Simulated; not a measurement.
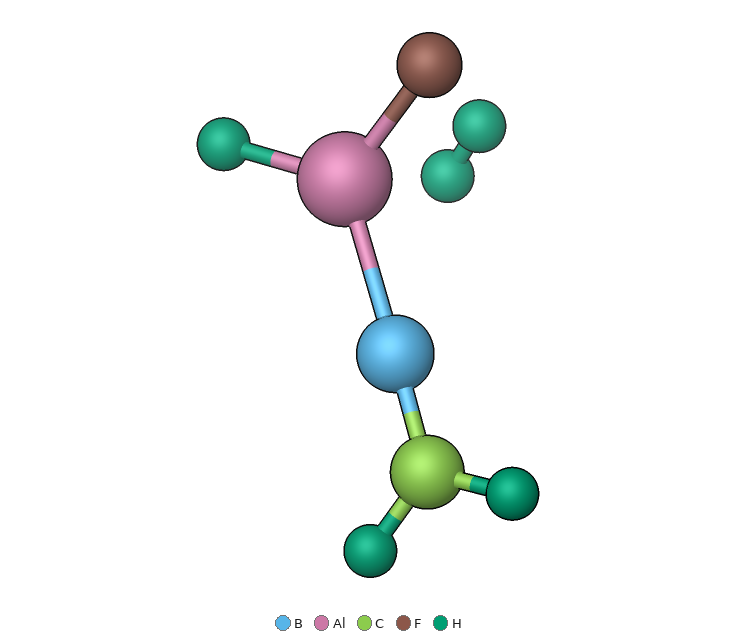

The picture comes from a calculation with the program.

The picture shows a molecular structure as a ball-and-stick model. Every bond is drawn as one stick, whatever its order.

Describe the molecule.

The species is CH5AlBF. Judged by distances it falls into 2 fragments: CH3AlBF, H2. The point group is C1. Coordination: 1 B linear; 1 Al trigonal planar; 1 C trigonal planar.

A run of the calculation behind this (9 atoms in its input) took 65 s on 2 threads of Arm Neoverse V2. The host was shared, so the time is rough. The program was a development build.
